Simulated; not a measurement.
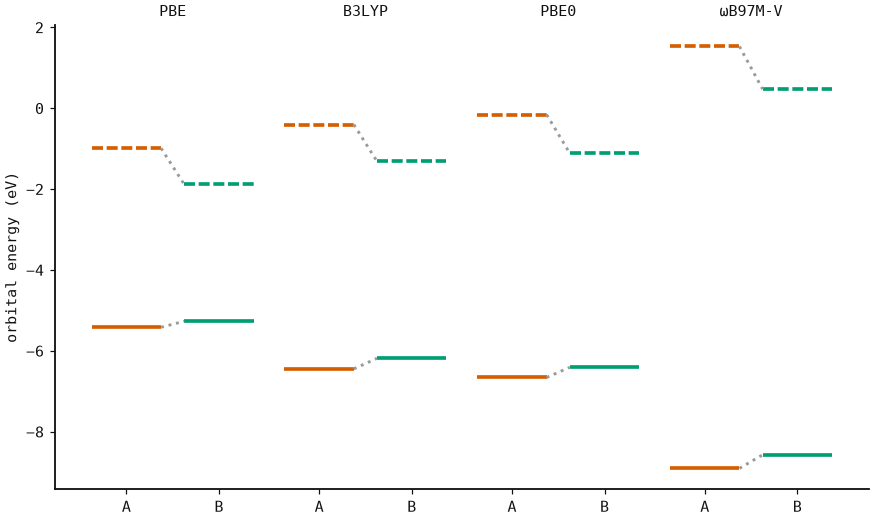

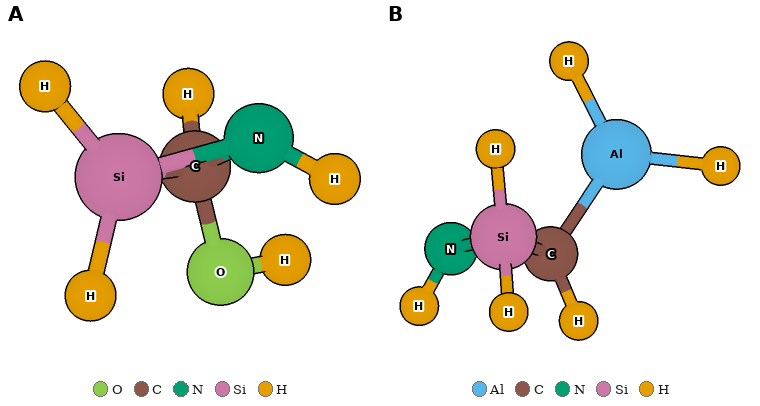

One change: A, CH₅NOSi (SMILES O[C@@H]1N[SiH2]1), becomes B, CH₆AlNSi (SMILES [AlH2][C@@H]1N[SiH2]1). OH on C is replaced by AlH₂. HOMO (solid) and LUMO (dashed) computed in def2-TZVPP at PBE0-D4/def2-TZVP geometries, both minima by their frequencies, gas phase. Empty levels above zero depend strongly on the basis.

What does the change do to HOMO and LUMO?

Answer. PBE: the HOMO rises by 0.15 eV, the LUMO falls by 0.89 eV, and the separation goes from 4.43 to 3.38 eV. B3LYP: the HOMO rises by 0.26 eV, the LUMO falls by 0.91 eV, and the separation goes from 6.04 to 4.87 eV. PBE0: the HOMO rises by 0.25 eV, the LUMO falls by 0.95 eV, and the separation goes from 6.50 to 5.29 eV. ωB97M-V: the HOMO rises by 0.33 eV, the LUMO falls by 1.06 eV, and the separation goes from 10.44 to 9.04 eV.

Do the functionals agree on the effect?

Answer. They agree on the direction for both levels; the HOMO shift lies between 0.15 and 0.33 eV and the LUMO shift between −1.06 and −0.89 eV, while the separations themselves differ by up to 6.0 eV between functionals.
